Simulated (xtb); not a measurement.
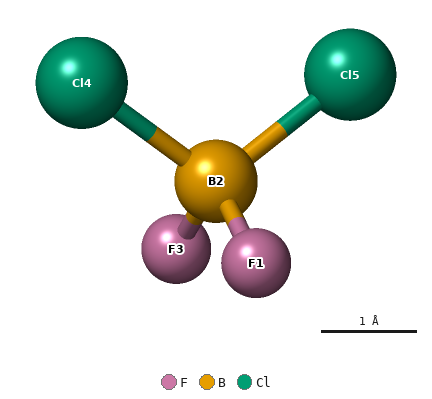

The structure (ball-and-stick view, seen at a tilt; atoms are numbered from 1 in the order of the input). Bond lengths as drawn: B–Cl 1.87 Å and B–F 1.37 Å.

BCl$_{2}$F$_{2}$ (charge −1): energy and gradient calculation

The run: energy and gradient calculation of BCl$_{2}$F$_{2}$, charge −1. Method and program: GFN-FF (xtb 6.7.1).

The geometry comes from this level: GFN2-xTB.

What the program printed
```
* xtb version 6.7.1
   ID    Z sym.   atoms
    1    9 F      1, 3
    2    5 B      2
    3   17 Cl     4, 5

           -------------------------------------------------
          |                Calculation Setup                |
           -------------------------------------------------

          program call               : xtb geom.xyz --grad --gff -I xtb.inp
          coordinate file            : geom.xyz
          omp threads                :                     1

          ==================== Thresholds ====================
          CN  :   150.00000
          rep :   500.00000
          disp:  2500.00000
          HB1 :   250.00000
          HB2 :   450.00000

          Pauling EN used:
          Z : 5  EN :  2.04
          Z : 9  EN :  3.98
          Z :17  EN :  3.16
          electric field strengths (au): 0.000

           -------------------------------------------------
          |           Force Field Initialization            |
           -------------------------------------------------

          distances ...
          ----------------------------------------
          generating topology and atomic info file ...
          pair mat ...
          computing topology distances matrix with Floyd-Warshall algo ...
          making topology EEQ charges ...
          #fragments for EEQ constrain: 1
          ----------------------------------------
          generating topology and atomic info file ...
          pair mat ...
          computing topology distances matrix with Floyd-Warshall algo ...
          making topology EEQ charges ...
          #fragments for EEQ constrain: 1
          rings ...
          # BATM   0
          # H in HB   0

  atom   neighbors  erfCN metchar sp-hybrid imet pi  qest     coordinates
    1  F       1    0.99   0.00         0    0    0  -0.421    0.589065   -0.421012    2.625567
    2  B       4    3.48   0.01         3    0    0   0.385    0.113875   -0.166012    0.092597
    3  F       1    0.99   0.00         0    0    0  -0.421    1.188165   -2.137526   -1.201658
    4  Cl      1    1.03   0.00         0    0    0  -0.272   -3.375504   -0.156696   -0.457786
    5  Cl      1    1.03   0.00         0    0    0  -0.272    1.484399    2.881247   -1.058738

          #atoms :   5
          #bonds :   4
          #angl  :   6
          #tors  :   0
          #nmol  :   1
          #optfrag :   1
           -------------------------------------------------
          |                   G F N - F F                   |
          |          A general generic force-field          |
          |                  Version 1.0.3                  |
           -------------------------------------------------
          Number of HB bonds (bound hydrogen)     0
          Number of HB bonds (unbound hydrogen)   0
          Number of XB bonds                      0

 E+G (total)                   0 d,  0 h,  0 min,  0.000 sec
 distance/D3 list               ...        0 min,  0.000 sec (  1.336%)
 non bonded repulsion           ...        0 min,  0.000 sec ( 19.387%)
 dCN                            ...        0 min,  0.000 sec (  3.828%)
 EEQ energy and q               ...        0 min,  0.000 sec ( 13.572%)
 D3                             ...        0 min,  0.000 sec ( 11.082%)
 EEQ gradient                   ...        0 min,  0.000 sec (  8.522%)
 bonds                          ...        0 min,  0.000 sec (  8.784%)
 bend and torsion               ...        0 min,  0.000 sec (  6.414%)
 bonded ATM                     ...        0 min,  0.000 sec (  0.941%)
 HB/XB (incl list setup)        ...        0 min,  0.000 sec ( 15.442%)

         :::::::::::::::::::::::::::::::::::::::::::::::::::::
         ::                     SUMMARY                     ::
         :::::::::::::::::::::::::::::::::::::::::::::::::::::
         :: total energy              -1.451905481638 Eh    ::
         :: gradient norm              0.022756138738 Eh/a0 ::
         ::.................................................::
         :: bond energy               -0.261272627840 Eh    ::
         :: angle energy               0.003401060336 Eh    ::
         :: torsion energy             0.000000000000 Eh    ::
         :: repulsion energy           0.022218977766 Eh    ::
         :: electrostat energy        -1.214003504939 Eh    ::
         :: dispersion energy         -0.002249386961 Eh    ::
         :: HB energy                  0.000000000000 Eh    ::
         :: XB energy                  0.000000000000 Eh    ::
         :: bonded atm energy          0.000000000000 Eh    ::
         :: external energy            0.000000000000 Eh    ::
         :: add. restraining           0.000000000000 Eh    ::
         :: total charge              -1.000000000000 e     ::
         :::::::::::::::::::::::::::::::::::::::::::::::::::::

           -------------------------------------------------
          |                Property Printout                |
           -------------------------------------------------

molecular dipole:
                 x           y           z       tot (Debye)
 q only:       -0.040       0.058      -0.032       0.197

           -------------------------------------------------
          | TOTAL ENERGY               -1.451905481638 Eh   |
          | GRADIENT NORM               0.022756138738 Eh/α |
           -------------------------------------------------
########################################################################
[WARNING] Runtime exception occurred
-1- gfnff_setup: Could not read topology file.
########################################################################

------------------------------------------------------------------------
------------------------------------------------------------------------
 total:
 *  cpu-time:     0 d,  0 h,  0 min,  0.002 sec
 * ratio c/w:     0.999 speedup
 SCF:
 *  cpu-time:     0 d,  0 h,  0 min,  0.000 sec
 * ratio c/w:     0.992 speedup
```

The run was set up as follows.

Input (geom.xyz)
```
5
start
F      0.31172    -0.22279     1.38939
B      0.06026    -0.08785     0.04900
F      0.62875    -1.13113    -0.63589
Cl    -1.78624    -0.08292    -0.24225
Cl     0.78551     1.52469    -0.56026
```

File xtb.inp
```
$chrg -1
$spin 0
$end
```

Command:
```bash
xtb geom.xyz --grad --gff -I xtb.inp > geom.out 2> xtb.err
```

Summary

```csv
quantity,value
outcome,converged
total energy,−1.451905 hartree
dispersion energy,−0.002249 hartree
largest force,0.796 eV/Å
hardware,"1 thread of Intel Xeon @ 2.50GHz (Skylake/Cascade Lake), 96 GiB of memory available, shared host"
peak memory,0.069 GiB
```
